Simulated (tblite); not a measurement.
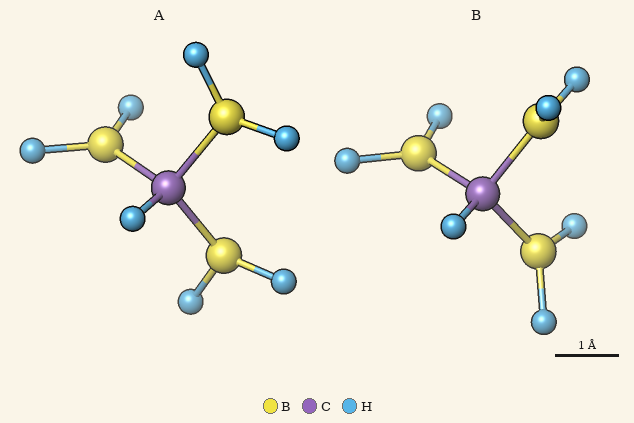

Two geometries of CH7B3, drawn at one scale. One is the start of a relaxation, the other its converged end. A ball-and-stick model, seen at a tilt.

The calculation used tblite 0.8.0, GFN2-xTB geometry optimisation, gas phase. 

### Which geometry has the lower energy?

Structure B is the relaxed one. After 69 geometry steps the energy has fallen by 17.2 kcal/mol. The largest moves after the best rigid fit, 1.62 Å, are those of H atoms. By element the largest moves are H 1.62 Å, B 0.26 Å, C 0.20 Å. Near-neighbour distances that change, for instance: B–C 1.612 → 1.561 Å, B–H 1.193 → 1.168 Å, C–H 1.105 → 1.089 Å. Among the angles between lasting bonds that change: B–C–B 110.3° → 105.3°, H–B–H 115.3° → 119.5°, B–C–H 109.5° → 113.3°.

Run time: the GFN2-xTB geometry optimisation behind this (11 atoms in its input) took 0.12 s of wall time on one thread of AMD EPYC 9R45, with a peak memory of 0.17 GiB. The host was shared with other jobs.
